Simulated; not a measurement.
Geometry relaxation, with input and output: Cu

The run: geometry relaxation of Cu (1 atom in the cell). Method and program: DFT, PBE, PAW with the program's default frozen-core files, scalar-relativistic, no spin polarisation.

The structure was built on a prototype by a generator; it need not be a known phase. It belongs to a series of runs on one base structure; here: bulk cell relaxed. Figures and captions count atoms from 1; the log counts them from 0 in places.

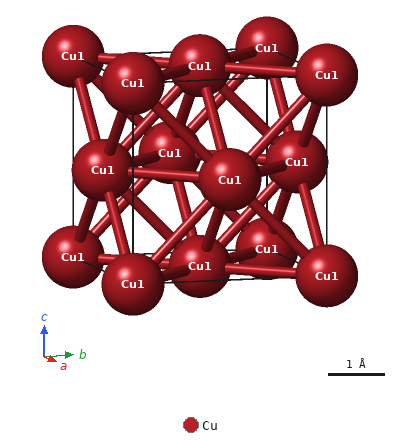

**Figure 1.** The structure as given in the input (ball-and-stick view of the cell 4 times as large as that of the calculation, set on its symmetry axes, seen slightly off an axis; atoms are numbered from 1 in the order of the input).

### Summary

| quantity | value |
| --- | --- |
| outcome | converged |
| space group (tolerance 0.01 Å) | Fm-3m (225) |
| electrons treated | 19 |
| free energy | −6625.1763 eV |
| Fermi energy | 16.491 eV |
| pressure | 0.04 GPa |
| final volume | 11.95 Å³ |
| largest force (length of the vector) at the end | under 0.001 eV/Å |
| final cell | a = 2.566 Å, b = 2.566 Å, c = 2.566 Å, α = 60.00°, β = 60.00°, γ = 60.00° |
| hardware | 2 threads of Intel Xeon (Sapphire Rapids), 64 GiB of memory available, shared host |
| wall time | 5.9 s (CPU time 5.5 s) |
| peak memory | 0.4 GiB |

### Input file
```yaml
crystal:
  lattice:
    - [0.0, 1.8145933008, 1.8145933008]
    - [1.8145933008, 0.0, 1.8145933008]
    - [1.8145933008, 1.8145933008, 0.0]
  atoms:
    - { symbol: Cu, position: [0.0, 0.0, 0.0] }
kpoints:
  mp_grid: { grid: [20, 20, 20] }
scf:
  occupations: { method: fermi_dirac, width: 0.05 }
hamiltonian:
  xc: pbe
  pseudopotentials: { kind: paw }
output:
  forces: true
  stress: true
  write_density: true
  write_potential: true
  elf: true
  volumetric_format: npy
relax:
  f_tol: 0.005
  max_steps: 40
  cell: {}
```

Launched with:
```bash
dft run input.yaml --threads 2 --pin off --max-ram 4096MiB --backend cpu --events-out ev --progress --plain --runs-dir out
```

### The program's output
```
Engine: dft, x86_64-unknown-linux-gnu
Pseudopotentials: kind: paw
Pseudopotential: Cu, paw, valence charge 19, recommended cutoff 420 eV (normal), Cu.paw
Functional definition: PBE
  parameter kappa = 0.804
  parameter beta = 0.06672455060314922
  exchange = pbe_x(kappa = kappa, mu = beta*pi^2/3)
  correlation = pbe_c(beta = beta)
Crystal: 1 atoms, lattice volume = 11.950 Å³
Basis set: ecut = 420 eV, 259 PW (Γ), exchange–correlation on 36×36×36 points (8 copies of the dense FFT grid, shifted against one another)
Bands: 14, of which v1, the nominal top of the filled ones, is band 10 counted from 1 (9 counted from 0)
Symmetry: 48 space group operations
Space group: Fm-3m (ITA 225), of the structure as read, at distance tolerance 2.3e-5 Å
k-points: 256 of 8000
Non-local potential: Cu, projectors of the file, l = 0: 3, l = 1: 2, l = 2: 3, l = 3: 1
PAW form: soft (Blöchl's): semilocal exchange-correlation on the pseudo side does not see the compensation charge
PAW one-centre angular grid: Cu, 590 points (default); XC on 64 Gauss nodes
Initial density: superposition of atomic densities (neutral atoms: chi_scale 0, normalization atom), corrected by the library's trained network
Initial wavefunctions: pseudopotential atomic-orbital guess
Functional: x = pbe(κ = 0.804, μ = 0.2195149727645171), c = pbe(β = 0.06672455060314922)
SCF iter   1: F=—  HF=-6625.176177 eV  |F-HF|=—  |Δ(HF+E_count)|=         —  Δρ=8.83e-4  dr2=3.60e-5  ethr=1.77e-3  ⟨swp⟩=5.7  Hψ=18110  notcnv=0
preconditioner: auto → none  [metal: Δε(μ)=0.064 eV  Ē_g=16.909 eV  σ=0.050 eV  W_gap=0.30  n_scr=0 (ndim 8)  ℏωp=35.6 eV  f_vac=0.000  D(μ)=0.28/eV (n_scr^D=0)]
SCF iter   2: F=—  HF=-6625.176301 eV  |F-HF|=—  |Δ(HF+E_count)|=   1.24e-4  Δρ=3.76e-4  dr2=4.56e-6  ethr=1.89e-7  ⟨swp⟩=2.4  Hψ=8506  notcnv=0
SCF iter   3: F=—  HF=-6625.176314 eV  |F-HF|=—  |Δ(HF+E_count)|=   1.34e-5  Δρ=7.37e-5  dr2=1.22e-7  ethr=2.40e-8  ⟨swp⟩=2.1  Hψ=4661  notcnv=0
iter 4 did not close the SCF: its close was put off for the readings that it lacked (scf_convergence_deferred on its scf_iter line)
SCF iter   4: F=-6625.176315 eV  HF=-6625.176315 eV  |F-HF|=5.85e-8  |Δ(HF+E_count)|=   6.12e-7  Δρ=2.69e-5  dr2=4.40e-8  ethr=6.42e-10  ⟨swp⟩=2.8  Hψ=5882  notcnv=0
iter 5 did not close the SCF: its close was put off for the readings that it lacked (scf_convergence_deferred on its scf_iter line)
SCF iter   5: F=-6625.176315 eV  HF=-6625.176315 eV  |F-HF|=7.00e-11  |Δ(HF+E_count)|=   1.21e-8  Δρ=1.79e-6  dr2=8.97e-11  ethr=2.31e-10  ⟨swp⟩=2.0  Hψ=4783  notcnv=0
SCF iter   6: F=-6625.176315 eV  HF=-6625.176315 eV  |F-HF|=1.36e-11  |Δ(HF+E_count)|=  2.23e-10  Δρ=1.51e-7  dr2=1.30e-12  ethr=1.00e-12  ⟨swp⟩=4.0  Hψ=15836  notcnv=0
SCF 1 converged in 6 iterations: F = -6625.176315 eV  dr2 = 1.30e-12
  greatest PAW one-centre occupation: 1.000 electrons in one spin orbital (limit 2), on the Cu atom at site 0 (counted from 0), in its partial waves of l = 0
relax step   1: F+E_penalty+E_count = -6625.17631458 eV  Δ(F+E_penalty+E_count) = +0.000e0 eV  max|allowed force component| = 0.000e0 eV/Å  Δτ_max = 0.0000 Å  P = +0.075 GPa  Ω = 11.950 Å³  (6 SCF iters, dr2 threshold 1.00e-7 eV, accepted)
Crystal: 1 atoms, lattice volume = 11.953 Å³
Initial density: handed on by an earlier stage of this run
Initial wavefunctions: those handed on with the density
iter 1 solved again at ethr=4.15e-9 eV; its pass at ethr=3.10e-3 eV (dr2=7.88e-7 eV) is discarded
SCF iter   1: F=—  HF=-6625.176314 eV  |F-HF|=—  |Δ(HF+E_count)|=         —  Δρ=1.02e-4  dr2=7.96e-7  ethr=4.15e-9  ⟨swp⟩=1.7  Hψ=21712  notcnv=0
preconditioner: auto → none  [metal: Δε(μ)=0.064 eV  Ē_g=16.904 eV  σ=0.050 eV  W_gap=0.30  n_scr=0 (ndim 8)  ℏωp=35.6 eV  f_vac=0.000  D(μ)=0.28/eV (n_scr^D=0)]
SCF iter   2: F=—  HF=-6625.176313 eV  |F-HF|=—  |Δ(HF+E_count)|=   1.02e-6  Δρ=7.90e-6  dr2=4.93e-9  ethr=4.15e-9  ⟨swp⟩=2.2  Hψ=4885  notcnv=0
iter 3 did not close the SCF: its close was put off for the readings that it lacked (scf_convergence_deferred on its scf_iter line)
SCF iter   3: F=-6625.176313 eV  HF=-6625.176313 eV  |F-HF|=1.97e-9  |Δ(HF+E_count)|=   6.25e-9  Δρ=5.60e-6  dr2=3.16e-9  ethr=2.59e-11  ⟨swp⟩=2.4  Hψ=5892  notcnv=0
iter 4 did not close the SCF: its close was put off for the readings that it lacked (scf_convergence_deferred on its scf_iter line)
SCF iter   4: F=-6625.176313 eV  HF=-6625.176313 eV  |F-HF|=2.46e-11  |Δ(HF+E_count)|=  8.22e-10  Δρ=6.14e-7  dr2=1.14e-11  ethr=1.66e-11  ⟨swp⟩=2.1  Hψ=4994  notcnv=0
iter 5 did not close the SCF: its close was put off for the readings that it lacked (scf_convergence_deferred on its scf_iter line)
SCF iter   5: F=-6625.176313 eV  HF=-6625.176313 eV  |F-HF|=0.00e0  |Δ(HF+E_count)|=  3.64e-11  Δρ=2.24e-8  dr2=5.14e-14  ethr=1.00e-12  ⟨swp⟩=1.0  Hψ=3592  notcnv=0
SCF iter   6: F=-6625.176313 eV  HF=-6625.176313 eV  |F-HF|=3.64e-12  |Δ(HF+E_count)|=  1.82e-12  Δρ=2.14e-9  dr2=9.58e-17  ethr=1.00e-12  ⟨swp⟩=3.1  Hψ=12711  notcnv=0
SCF 2 converged in 6 iterations: F = -6625.176313 eV  dr2 = 9.58e-17
relax step   2: F+E_penalty+E_count = -6625.17631325 eV  Δ(F+E_penalty+E_count) = +1.329e-6 eV  max|allowed force component| = 0.000e0 eV/Å  Δτ_max = 0.0000 Å  P = +0.037 GPa  Ω = 11.953 Å³  energy of the carried Pulay correction = -2.461e-6 eV  (6 SCF iters, accepted)
Initial wavefunctions: pseudopotential atomic-orbital guess (no wavefunctions were taken with the density)
iter 1 solved again at ethr=2.44e-10 eV; its pass at ethr=3.10e-3 eV (dr2=4.64e-8 eV) is discarded
SCF iter   1: F=—  HF=-6625.176316 eV  |F-HF|=—  |Δ(HF+E_count)|=         —  Δρ=4.93e-7  dr2=1.12e-11  ethr=2.44e-10  ⟨swp⟩=4.1  Hψ=31179  notcnv=0
preconditioner: auto → none  [metal: Δε(μ)=0.064 eV  Ē_g=16.903 eV  σ=0.050 eV  W_gap=0.30  n_scr=0 (ndim 8)  ℏωp=35.6 eV  f_vac=0.000  D(μ)=0.28/eV (n_scr^D=0)]
iter 2 did not close the SCF: its close was put off for the readings that it lacked (scf_convergence_deferred on its scf_iter line)
SCF iter   2: F=-6625.176315 eV  HF=-6625.176315 eV  |F-HF|=1.82e-12  |Δ(HF+E_count)|=   8.53e-7  Δρ=3.08e-7  dr2=2.29e-12  ethr=1.00e-12  ⟨swp⟩=1.8  Hψ=4385  notcnv=0
iter 3 did not close the SCF: its close was put off for the readings that it lacked (scf_convergence_deferred on its scf_iter line)
SCF iter   3: F=-6625.176315 eV  HF=-6625.176315 eV  |F-HF|=0.00e0  |Δ(HF+E_count)|=    0.00e0  Δρ=1.28e-7  dr2=8.18e-13  ethr=1.00e-12  ⟨swp⟩=1.0  Hψ=3584  notcnv=0
iter 4 did not close the SCF: its close was put off for the readings that it lacked (scf_convergence_deferred on its scf_iter line)
SCF iter   4: F=-6625.176315 eV  HF=-6625.176315 eV  |F-HF|=1.82e-12  |Δ(HF+E_count)|=  9.09e-13  Δρ=4.89e-8  dr2=1.27e-13  ethr=1.00e-12  ⟨swp⟩=1.0  Hψ=3584  notcnv=0
iter 5 did not close the SCF: its close was put off for the readings that it lacked (scf_convergence_deferred on its scf_iter line)
SCF iter   5: F=-6625.176315 eV  HF=-6625.176315 eV  |F-HF|=1.82e-12  |Δ(HF+E_count)|=    0.00e0  Δρ=9.19e-10  dr2=4.16e-17  ethr=1.00e-12  ⟨swp⟩=1.0  Hψ=3584  notcnv=0
SCF iter   6: F=-6625.176315 eV  HF=-6625.176315 eV  |F-HF|=9.09e-13  |Δ(HF+E_count)|=    0.00e0  Δρ=1.37e-9  dr2=1.21e-16  ethr=1.00e-12  ⟨swp⟩=2.1  Hψ=10131  notcnv=0
SCF 3 converged in 6 iterations: F = -6625.176315 eV  dr2 = 1.21e-16
relax step   3: F+E_penalty+E_count = -6625.17631470 eV  Δ(F+E_penalty+E_count) = -1.449e-6 eV  max|allowed force component| = 0.000e0 eV/Å  Δτ_max = 0.0000 Å  P = +0.037 GPa  Ω = 11.953 Å³  stress off target by 3.72e-2 GPa  SCF on the basis re-selected at this cell (its energy is not comparable with the rows above)  (6 SCF iters)
```

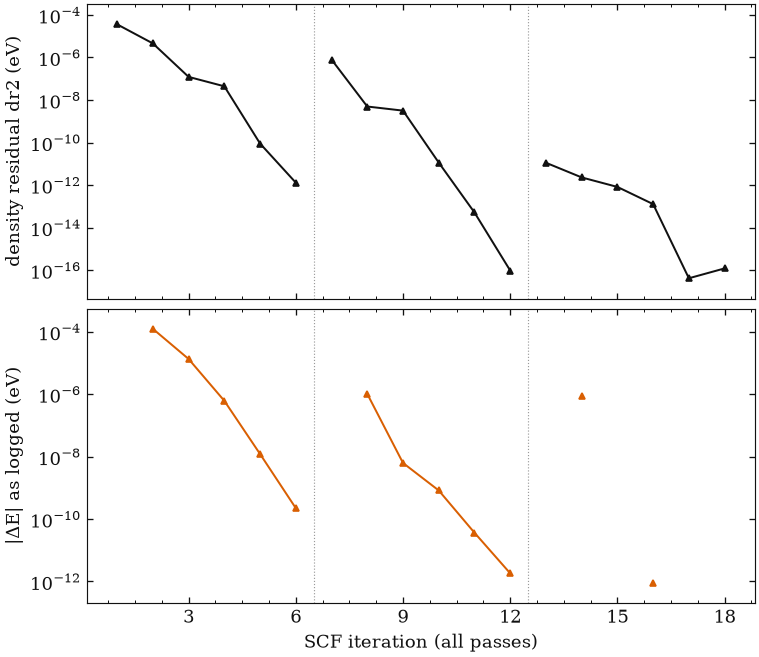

**Figure 2.** Convergence of the self-consistent field: density residual dr2 and size of the energy change against the SCF iteration. The dotted lines part the SCF passes of the relaxation: geometry steps, rejected trials and re-solves on a re-selected basis. The passes take 6, 6 and 6 iterations.

```
basis re-selected at this cell: Δ(F+E_penalty+E_count) = -1.449e-6 eV, ΔP = -0.000 GPa vs the last step (what re-selecting the basis moved, of the pressure what is left beyond the Pulay correction that the steps carried, after the strain that the cell walked since its last selection, with what the two solves' SCF thresholds leave and, on support functions, any second-order correction that the steps lacked; it is no measure of the basis error at this ecutwfc). This SCF's stress stands 3.72e-2 GPa from its target on what of the cell is left free (relax.cell.stress_tol is 5.00e-2 GPa) and its largest allowed force component is 0.00e0 eV/Å (relax.f_tol is 5.00e-3 eV/Å): within both
SCF converged after 6 iterations
Free energy (F): -6625.176315 eV
Harris-Foulkes:  -6625.176315 eV  (|F-HF|=9.09e-13)
Internal energy: -6625.173971 eV  (E = F + TS)
E sigma→0 (E₀):  -6625.175143 eV
Entropy (-TS):   -0.002344 eV (-2.344 meV/atom)
Fermi energy:    16.491154 eV
--- Per-component energies (eV) ---
  E_band       = -363.578493
  E_kinetic    = 299.803668
  E_local      = -4072.522332  (includes V_loc(G=0)·N_el)
  E_nonlocal   = 389.916097
  E_hartree    = 1793.361190
  E_xc         = -89.484119
  E_vxc        = -115.472331  (∫ρ·V_xc dr)
  E_paw        = -1662.976783  (= ΣΔE_a)
  E_vpaw       = -452.026219  (= ΣTr[D̂ρ^β])
  E_aug_tail   = 0.000244  (compensation charges beyond the density's cutoff)
  E_ewald      = -3283.271935
  E_smearing   = -0.002344  (= −TS)
  E_closure    = 0.000000  (closes the sum)
  Σ components = -6625.176315   (vs F -6625.176315, Δ=0.00e0)
--- Forces (eV/Å), atoms counted from 1 ---
  atom   1  Cu    -0.00000000     0.00000000     0.00000000
  max |Σ_I F_I| component: 5.55e-32 eV/Å
--- Stress (GPa, compression-positive) ---
        0.037194       0.000000       0.000000
        0.000000       0.037194       0.000000
        0.000000       0.000000       0.037194
  P = ⅓ Tr σ = 0.0372 GPa (0.372 kbar)
--- Band table (eV; the first three rows and the last of 256) ---
  k-point 0: bands = ["-96.0339", "-53.3488", "-53.3488", "-53.3488", "7.1919", "13.5465", "13.5465", "13.5465", "14.3644", "14.3644", "39.0197", "41.4280", "41.4280", "41.4280"]
  k-point 1: bands = ["-96.0336", "-53.3513", "-53.3491", "-53.3491", "7.2824", "13.5272", "13.5639", "13.5639", "14.3575", "14.3575", "38.4907", "40.2536", "41.1250", "41.1250"]
  k-point 2: bands = ["-96.0326", "-53.3585", "-53.3502", "-53.3502", "7.5517", "13.4734", "13.6104", "13.6104", "14.3420", "14.3420", "36.4056", "39.6899", "40.5370", "40.5370"]
  k-point 255: bands = ["-96.0166", "-53.4171", "-53.4171", "-53.3886", "12.4377", "13.0380", "13.0380", "14.3221", "15.0729", "22.6445", "22.6445", "24.7537", "25.1491", "44.4914"]
--- Relaxed structure (2 steps of the walk, 2 accepted, 1 SCFs on fresh bases) ---
  F+E_penalty+E_count = -6625.17631470 eV   max|allowed force component| = 0.000e0 eV/Å   (the final SCF, on the basis selected at the relaxed cell)
  cell:  # Å, volume = 11.9532 Å³
    - [-3.5453638412481524e-36, 1.8147567956137307, 1.8147567956137307]
    - [1.8147567956137307, -2.5874936104547918e-36, 1.8147567956137307]
    - [1.8147567956137307, 1.8147567956137307, 2.3635758941654344e-37]
  atoms:
    - { symbol: Cu, position: [0.0, 0.0, 0.0] }
```

### File rho_z.tsv
```
# z_ang	rho[e/angstrom^3]
# format = dft-planar-average/11
# lattice	-0.000000000	1.814756796	1.814756796
# lattice	1.814756796	-0.000000000	1.814756796
# lattice	1.814756796	1.814756796	0.000000000
# sites	1
# site	29	0.000000000	0.000000000	0.000000000
0.000000	4.670574e0
0.142581	4.181889e0
0.285162	3.052344e0
0.427742	1.908700e0
0.570323	1.104709e0
0.712904	6.458597e-1
0.855485	4.100412e-1
0.998065	2.969822e-1
1.140646	2.504968e-1
1.283227	2.388952e-1
1.425808	2.504968e-1
1.568388	2.969822e-1
1.710969	4.100412e-1
1.853550	6.458597e-1
1.996131	1.104709e0
2.138711	1.908700e0
2.281292	3.052344e0
2.423873	4.181889e0
```

### File v_z.tsv
```
# z_ang	v_es[eV]	v_tot[eV]
# format = dft-planar-average/11
# xc	pbe
# density_cutoff_ev	1680
# datasets	Cu=:simpson_from_first_knot:soft
# lattice	-0.000000000	1.814756796	1.814756796
# lattice	1.814756796	-0.000000000	1.814756796
# lattice	1.814756796	1.814756796	0.000000000
# sites	1
# site	29	0.000000000	0.000000000	0.000000000
0.000000	-7.235336e-1	-1.506583e1
0.142581	-2.859734e-1	-1.447251e1
0.285162	1.028535e0	-1.271806e1
0.427742	3.205722e0	-9.896307e0
0.570323	6.121094e0	-6.237938e0
0.712904	9.425401e0	-2.179382e0
0.855485	1.254763e1	1.633258e0
0.998065	1.492325e1	4.556288e0
1.140646	1.625151e1	6.238496e0
1.283227	1.662993e1	6.742208e0
1.425808	1.625151e1	6.238496e0
1.568388	1.492325e1	4.556288e0
1.710969	1.254763e1	1.633258e0
1.853550	9.425401e0	-2.179382e0
1.996131	6.121094e0	-6.237938e0
2.138711	3.205722e0	-9.896307e0
2.281292	1.028535e0	-1.271806e1
2.423873	-2.859734e-1	-1.447251e1
```

### Trajectory as extended XYZ (Å, eV, eV/Å), 3 frames, from step=1 to step=3
```
1
Lattice="0.0000 1.8146 1.8146 1.8146 0.0000 1.8146 1.8146 1.8146 0.0000" Properties=species:S:1:pos:R:3:forces:R:3 step=1 energy=-6625.17631 pressure_GPa=0.08
Cu    0.0000    0.0000    0.0000    0.0000   0.0000   0.0000
1
Lattice="0.0000 1.8148 1.8148 1.8148 0.0000 1.8148 1.8148 1.8148 0.0000" Properties=species:S:1:pos:R:3:forces:R:3 step=2 energy=-6625.17631 pressure_GPa=0.04
Cu    0.0000    0.0000    0.0000    0.0000   0.0000   0.0000
1
Lattice="0.0000 1.8148 1.8148 1.8148 0.0000 1.8148 1.8148 1.8148 0.0000" Properties=species:S:1:pos:R:3:forces:R:3 step=3 energy=-6625.17631 pressure_GPa=0.04
Cu    0.0000    0.0000    0.0000    0.0000   0.0000   0.0000
```

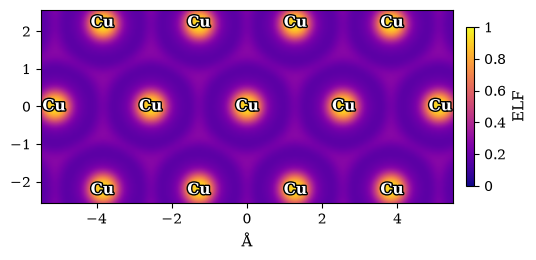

**Figure 3.** ELF on the (111) plane of the conventional cell. The section cuts through Cu sites. Cu–Cu (2.57 Å): the ELF is about 0.20 at the midpoint (no localised pair between them). The strong features right at Cu lie inside the PAW spheres (semicore, d or f shells) and say nothing about bonding. In a PAW calculation such maps are meaningful between the atoms, not at the nuclei.

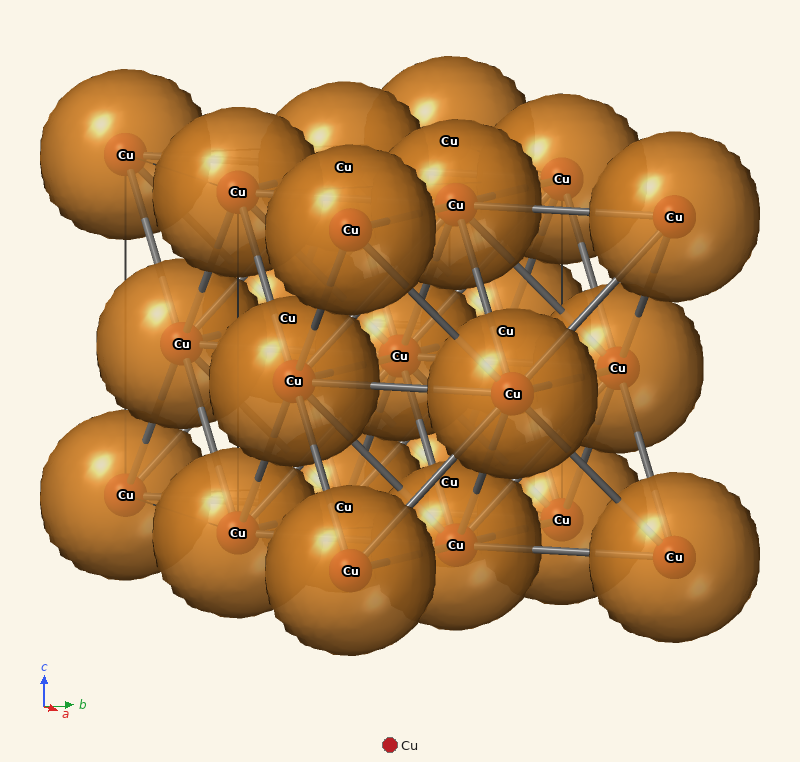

**Figure 4.** Isosurface of the valence charge density (pseudo) at 0.6 e/Å³ (orange), seen slightly off an axis. Sticks mark near contacts. The outline is the cell set on symmetry axes. At this value the density breaks into separate islands; it holds about 85 % of the electrons treated as valence (semicore included). It is pinched off along the Cu–Cu (2.57 Å) contacts. On the grid the lowest density along these lines, outside the cores, is 0.26 e/Å³ (Cu–Cu, 2.57 Å).
